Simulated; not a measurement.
## Run report: Si3H7 (charge +1), geometry relaxation (part 1 of 2)

Si3H7, charge +1, computed with B3LYP/def2-SVP, RKS.

The geometry comes from this level: PBE0-D4/def2-TZVP. Figures and captions count atoms from 1; the log counts them from 0 in places.

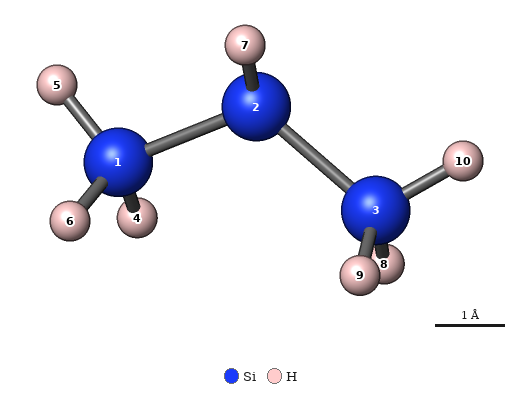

*The structure as given in the input (ball-and-stick view, seen at a tilt; atoms are numbered from 1 in the order of the input).*

Key numbers

```csv
quantity,value
outcome,converged
total energy,−872.145317 hartree
basis functions,89
largest force,0.002 eV/Å
SCF solution under orbital rotations,stable
hardware,"1 thread of Arm Neoverse V2, 24 GiB of memory available, shared host"
wall time,62 s
peak memory,0.17 GiB
```

The input
```yaml
crystal:
  periodic: [false, false, false]
  atoms:
    - {symbol: Si, position_ang: [-1.326900, 0.854900, -1.209200]}
    - {symbol: Si, position_ang: [0.719400, -0.131600, -0.719600]}
    - {symbol: Si, position_ang: [1.000400, -1.003300, 1.416100]}
    - {symbol: H, position_ang: [-2.411900, -0.065200, -0.777100]}
    - {symbol: H, position_ang: [-1.443700, 1.089800, -2.673000]}
    - {symbol: H, position_ang: [-1.505500, 2.157900, -0.508900]}
    - {symbol: H, position_ang: [1.885800, 0.672200, -1.184600]}
    - {symbol: H, position_ang: [-0.178100, -1.849500, 1.741300]}
    - {symbol: H, position_ang: [1.115000, 0.064100, 2.449300]}
    - {symbol: H, position_ang: [2.228500, -1.840300, 1.468800]}
basis:
  gaussian: {orbitals: def2-SVP}
total_charge: 1
hamiltonian: {xc: {name: B3LYP}}
relax: {}
```

Launch command:
```bash
dft run job.yaml --threads 1 --pin off --max-ram 3480MiB --events-out events.jsonl --progress --plain --runs-dir runs
```

What the program printed
```
The last accepted step is kept in runs//last_step.txt (removed where the run ends without a failure and the disk answers)
Functional definition: B3LYP
  name "B3LYP"
  parameter a0 = 0.2
  parameter ax = 0.72
  parameter ac = 0.81
  exchange = (1 - a0 - ax)*slater_x + ax*b88_x + a0*exact_x
  correlation = (1 - ac)*vwn_rpa_c + ac*lyp_c
909 factors; integrals over basis functions are off by at most 2.3e-4 eV
mean field evaluation 1: about -23730.1751 eV, gradient 1.8e1 eV
mean field evaluation 2: about -23730.3786 eV, gradient 1.7e1 eV
mean field evaluation 4: about -23731.7033 eV, gradient 6.6e-1 eV
mean field evaluation 8: about -23731.7031 eV, gradient 6.1e-3 eV
mean field -23731.70314928 eV, -872.1240048100 hartree, gradient 5.8e-5 eV, S^2 0.000000; 0 other end points of the search recorded, 0 dependent functions left out
the calculation of the forces begins
reference -23731.70342071 eV, -872.1240147848 hartree; 24, 24 occupied and 65, 65 virtual orbitals, 909 factors
relax step   1: F+E_penalty+E_count = -23731.70314928 eV  Δ(F+E_penalty+E_count) = +0.000e0 eV  max|allowed force component| = 1.573e0 eV/Å  Δτ_max = 0.0000 Å  (22 SCF iters, accepted)
these checks for a lower state are left out or cut short: starts, cluster_reference, orbital_swaps, neighbouring_geometries, increment
909 factors; integrals over basis functions are off by at most 2.4e-4 eV
mean field evaluation 16: about -23732.2152 eV, gradient 1.3e-1 eV
mean field -23732.21543495 eV, -872.1428309610 hartree, gradient 1.1e-5 eV, S^2 0.000000; 0 other end points of the search recorded, 0 dependent functions left out
[... from here on the field's lines of each further geometry are left out, up to the last ...]
relax step   2: F+E_penalty+E_count = -23732.21543495 eV  Δ(F+E_penalty+E_count) = -5.123e-1 eV  max|allowed force component| = 5.499e-1 eV/Å  Δτ_max = 0.1950 Å  (25 SCF iters, accepted)
relax step   3: F+E_penalty+E_count = -23732.26003998 eV  Δ(F+E_penalty+E_count) = -4.461e-2 eV  max|allowed force component| = 1.143e-1 eV/Å  Δτ_max = 0.0912 Å  (23 SCF iters, accepted)
relax step   4: F+E_penalty+E_count = -23732.26501255 eV  Δ(F+E_penalty+E_count) = -4.973e-3 eV  max|allowed force component| = 6.031e-2 eV/Å  Δτ_max = 0.0233 Å  (22 SCF iters, accepted)
relax step   5: F+E_penalty+E_count = -23732.26987562 eV  Δ(F+E_penalty+E_count) = -4.863e-3 eV  max|allowed force component| = 2.160e-1 eV/Å  Δτ_max = 0.2000 Å  (25 SCF iters, accepted)
relax step   6: F+E_penalty+E_count = -23732.27736487 eV  Δ(F+E_penalty+E_count) = -7.489e-3 eV  max|allowed force component| = 1.233e-1 eV/Å  Δτ_max = 0.0996 Å  (21 SCF iters, accepted)
relax step   7: F+E_penalty+E_count = -23732.27954321 eV  Δ(F+E_penalty+E_count) = -2.178e-3 eV  max|allowed force component| = 1.763e-2 eV/Å  Δτ_max = 0.0540 Å  (22 SCF iters, accepted)
relax step   8: F+E_penalty+E_count = -23732.28022555 eV  Δ(F+E_penalty+E_count) = -6.823e-4 eV  max|allowed force component| = 4.926e-3 eV/Å  Δτ_max = 0.0427 Å  (22 SCF iters, accepted)
relax step   9: F+E_penalty+E_count = -23732.28068453 eV  Δ(F+E_penalty+E_count) = -4.590e-4 eV  max|allowed force component| = 7.288e-2 eV/Å  Δτ_max = 0.1584 Å  (24 SCF iters, accepted)
relax step  10: F+E_penalty+E_count = -23732.28125102 eV  Δ(F+E_penalty+E_count) = -5.665e-4 eV  max|allowed force component| = 3.479e-2 eV/Å  Δτ_max = 0.0341 Å  (22 SCF iters, accepted)
relax step  11: F+E_penalty+E_count = -23732.28108848 eV  Δ(F+E_penalty+E_count) = +1.625e-4 eV  max|allowed force component| = 4.826e-2 eV/Å  Δτ_max = 0.0139 Å  (22 SCF iters, rejected (line search))
relax step  12: F+E_penalty+E_count = -23732.28147581 eV  Δ(F+E_penalty+E_count) = -2.248e-4 eV  max|allowed force component| = 9.329e-3 eV/Å  Δτ_max = 0.0066 Å  (19 SCF iters, accepted)
relax step  13: F+E_penalty+E_count = -23732.28168951 eV  Δ(F+E_penalty+E_count) = -2.137e-4 eV  max|allowed force component| = 1.107e-2 eV/Å  Δτ_max = 0.0298 Å  (22 SCF iters, accepted)
relax step  14: F+E_penalty+E_count = -23732.28198485 eV  Δ(F+E_penalty+E_count) = -2.953e-4 eV  max|allowed force component| = 5.713e-2 eV/Å  Δτ_max = 0.1140 Å  (21 SCF iters, accepted)
relax step  15: F+E_penalty+E_count = -23732.28219718 eV  Δ(F+E_penalty+E_count) = -2.123e-4 eV  max|allowed force component| = 3.134e-2 eV/Å  Δτ_max = 0.0164 Å  (21 SCF iters, accepted)
relax step  16: F+E_penalty+E_count = -23732.28235649 eV  Δ(F+E_penalty+E_count) = -1.593e-4 eV  max|allowed force component| = 9.900e-3 eV/Å  Δτ_max = 0.0104 Å  (20 SCF iters, accepted)
relax step  17: F+E_penalty+E_count = -23732.28252632 eV  Δ(F+E_penalty+E_count) = -1.698e-4 eV  max|allowed force component| = 1.516e-2 eV/Å  Δτ_max = 0.0505 Å  (20 SCF iters, accepted)
relax step  18: F+E_penalty+E_count = -23732.28251420 eV  Δ(F+E_penalty+E_count) = +1.212e-5 eV  max|allowed force component| = 2.711e-2 eV/Å  Δτ_max = 0.0930 Å  (22 SCF iters, rejected (line search))
relax step  19: F+E_penalty+E_count = -23732.28264438 eV  Δ(F+E_penalty+E_count) = -1.181e-4 eV  max|allowed force component| = 1.638e-2 eV/Å  Δτ_max = 0.0456 Å  (22 SCF iters, accepted)
relax step  20: F+E_penalty+E_count = -23732.28269822 eV  Δ(F+E_penalty+E_count) = -5.383e-5 eV  max|allowed force component| = 2.205e-2 eV/Å  Δτ_max = 0.0563 Å  (20 SCF iters, accepted)
relax step  21: F+E_penalty+E_count = -23732.28275005 eV  Δ(F+E_penalty+E_count) = -5.183e-5 eV  max|allowed force component| = 1.432e-2 eV/Å  Δτ_max = 0.0031 Å  (18 SCF iters, accepted)
the calculation of the forces begins
reference -23732.28309504 eV, -872.1453174234 hartree; 24, 24 occupied and 65, 65 virtual orbitals, 909 factors
relax step  22: F+E_penalty+E_count = -23732.28282086 eV  Δ(F+E_penalty+E_count) = -7.081e-5 eV  max|allowed force component| = 1.559e-3 eV/Å  Δτ_max = 0.0070 Å  (19 SCF iters, accepted)
909 factors; integrals over basis functions are off by at most 2.5e-4 eV
mean field evaluation 128: about -23732.2851 eV, gradient 1.1e-2 eV
```

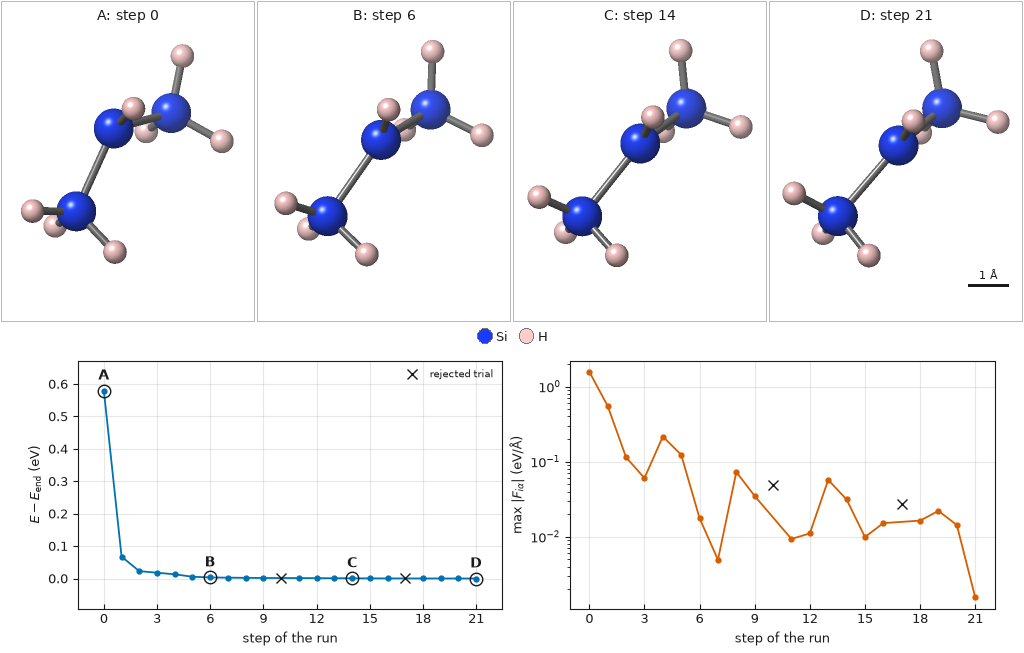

*Frames of the relaxation (ball-and-stick view, seen at a tilt) above the curves, on which the letters mark them (the first geometry is step 0 here and step 1 in the log).*

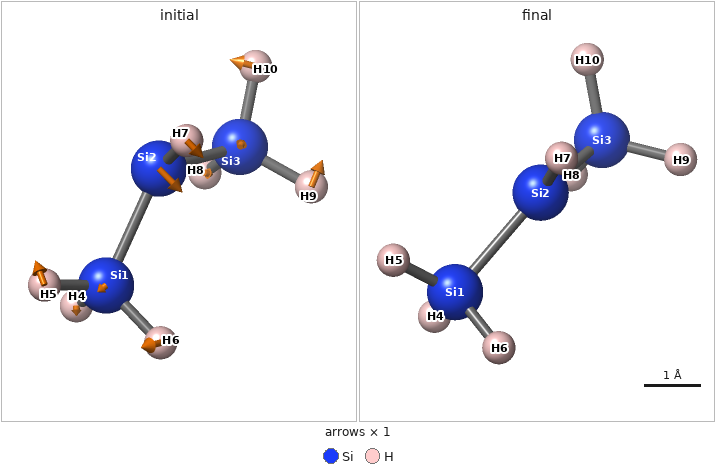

*Before (left) and after (right) the relaxation, at one scale (ball-and-stick view, seen at a tilt). The orange arrows give the displacements, at true length.*

The largest move after the best rigid fit is that of Si2, 0.61 Å. By element the largest moves are Si 0.61 Å, H 0.54 Å. Distances before and after: Si1–Si2 2.324 → 2.383 Å, Si1–H4 1.487 → 1.481 Å. Among the angles that change: Si1–Si2–Si3 117.3° → 132.3°, Si2–Si1–H6 112.2° → 102.1°, Si2–Si1–H5 110.1° → 103.9°. After 21 geometry steps the energy has fallen by 0.580 eV. The largest force component goes from 1.6 to 0.0016 eV/Å. The line search rejected the trial steps at points 10, 17 (counted from 0) and went back. (Atoms are counted from 1 in the order of the input.)

```
mean field -23732.28282086 eV, -872.1453073476 hartree, gradient 1.3e-5 eV, S^2 0.000000; 1 other end points of the search recorded, 0 dependent functions left out
the calculation of the forces begins
reference -23732.28309504 eV, -872.1453174234 hartree; 24, 24 occupied and 65, 65 virtual orbitals, 909 factors
Total energy: -23732.28309504 eV, -872.1453174234 hartree
Atom 0 at    -1.482506     0.887479    -1.341905 Å, force    -0.000382    -0.000734    -0.000118 eV/Å
Atom 1 at     0.569306     0.287390    -0.290003 Å, force     0.001559     0.001270    -0.000469 eV/Å
Atom 2 at     1.072561    -1.152414     1.540358 Å, force    -0.000462    -0.000662    -0.000151 eV/Å
Atom 3 at    -2.552277     0.043410    -0.761738 Å, force    -0.001250     0.000675    -0.000780 eV/Å
Atom 4 at    -1.225586     0.654546    -2.787316 Å, force    -0.000077    -0.000310    -0.000661 eV/Å
Atom 5 at    -1.597240     2.331889    -0.999725 Å, force    -0.000451     0.001035    -0.000251 eV/Å
Atom 6 at     1.763971     0.980191    -0.858701 Å, force    -0.000482    -0.000002     0.000389 eV/Å
Atom 7 at    -0.174901    -1.854669     1.920002 Å, force     0.000572    -0.000802     0.001290 eV/Å
Atom 8 at     1.563839    -0.191866     2.566308 Å, force     0.000632     0.000169     0.000984 eV/Å
Atom 9 at     2.145833    -2.036955     1.015820 Å, force     0.000341    -0.000639    -0.000233 eV/Å
Dipole moment:     0.130311     0.065140    -0.069420 e Å
```

Trajectory as extended XYZ (Å, eV, eV/Å), 21 of the 22 frames kept, from step=1 to step=22
```
10
Properties=species:S:1:pos:R:3:forces:R:3 step=1 energy=-23731.70315
Si   -1.3269    0.8549   -1.2092   -1.4843  -0.1551  -1.0408
Si    0.7194   -0.1316   -0.7196    0.2491   1.5732   0.8919
Si    1.0004   -1.0033    1.4161    0.2577  -1.5478   0.9242
H    -2.4119   -0.0652   -0.7771    0.1572  -0.1119   0.1001
H    -1.4437    1.0898   -2.6730    0.1790  -0.0345  -0.0177
H    -1.5055    2.1579   -0.5089    0.5645   0.0200   0.2968
H     1.8858    0.6722   -1.1846    0.1583  -0.4035  -0.4260
H    -0.1781   -1.8495    1.7413   -0.0892   0.0858  -0.1787
H     1.1150    0.0641    2.4493   -0.0429   0.5056  -0.3874
H     2.2285   -1.8403    1.4688    0.0505   0.0682  -0.1623
10
Properties=species:S:1:pos:R:3:forces:R:3 step=2 energy=-23732.21543
Si   -1.4076    0.8552   -1.2606   -0.2979   0.1669  -0.0791
Si    0.7043    0.0206   -0.5986    0.2077   0.5499   0.2051
Si    1.0152   -1.0792    1.4724    0.0597  -0.1191   0.3244
H    -2.4307   -0.0954   -0.7685    0.0089  -0.0615   0.0161
H    -1.4435    1.0910   -2.7196    0.0686  -0.0257  -0.0871
H    -1.4439    2.1457   -0.4885    0.1439  -0.1739  -0.0257
H     1.9193    0.6472   -1.2320   -0.1921  -0.2520  -0.0082
H    -0.2072   -1.8715    1.7382   -0.0433  -0.0197  -0.0431
H     1.1117    0.1037    2.3966   -0.0302  -0.0344  -0.2225
H     2.2654   -1.8683    1.4635    0.0747  -0.0306  -0.0799
10
Properties=species:S:1:pos:R:3:forces:R:3 step=3 energy=-23732.26004
Si   -1.4329    0.8640   -1.2745    0.0420   0.0851   0.0700
Si    0.6872    0.0858   -0.5372    0.0576  -0.0021  -0.0523
Si    1.0230   -1.0968    1.4957    0.0055   0.1143   0.0288
H    -2.4378   -0.1022   -0.7730   -0.0152  -0.0049  -0.0156
H    -1.4223    1.0845   -2.7390    0.0314  -0.0138  -0.0107
H    -1.4213    2.1370   -0.4856   -0.0481  -0.0284  -0.0477
H     1.9014    0.6180   -1.2369   -0.0948  -0.0602   0.0413
H    -0.2096   -1.8820    1.7389    0.0046  -0.0207   0.0067
H     1.1119    0.1130    2.3740    0.0064  -0.0719   0.0136
H     2.2835   -1.8724    1.4408    0.0105   0.0028  -0.0341
10
Properties=species:S:1:pos:R:3:forces:R:3 step=4 energy=-23732.26501
Si   -1.4354    0.8724   -1.2760    0.0273   0.0424   0.0347
Si    0.6802    0.0847   -0.5318   -0.0074   0.0005   0.0070
Si    1.0279   -1.0945    1.5026    0.0050   0.0603   0.0095
H    -2.4435   -0.0960   -0.7834   -0.0104   0.0014  -0.0190
H    -1.4074    1.0849   -2.7423    0.0242  -0.0149   0.0020
H    -1.4397    2.1477   -0.4951   -0.0332  -0.0073  -0.0284
H     1.8906    0.6009   -1.2394   -0.0231  -0.0320  -0.0023
H    -0.2000   -1.8881    1.7458    0.0122  -0.0166   0.0065
H     1.1193    0.1030    2.3936    0.0076  -0.0399   0.0177
H     2.2909   -1.8660    1.4291   -0.0022   0.0061  -0.0277
10
Properties=species:S:1:pos:R:3:forces:R:3 step=5 energy=-23732.26988
Si   -1.4514    0.9159   -1.2881   -0.1196   0.1699   0.0051
Si    0.6468    0.1390   -0.4637   -0.0806  -0.0483   0.0369
Si    1.0562   -1.0862    1.5405    0.0520   0.0326   0.1988
H    -2.4745   -0.0644   -0.8310    0.0878   0.0578  -0.0238
H    -1.3217    1.0364   -2.7669    0.0069  -0.0127   0.1178
H    -1.5820    2.2455   -0.5956    0.0569  -0.2160  -0.1028
H     1.8485    0.5234   -1.2573    0.0360   0.0345  -0.0071
H    -0.1556   -1.9163    1.7836    0.0778   0.0662  -0.0354
H     1.2068    0.0178    2.5520   -0.0208  -0.1537  -0.1909
H     2.3100   -1.8620    1.3296   -0.0964   0.0697   0.0014
```
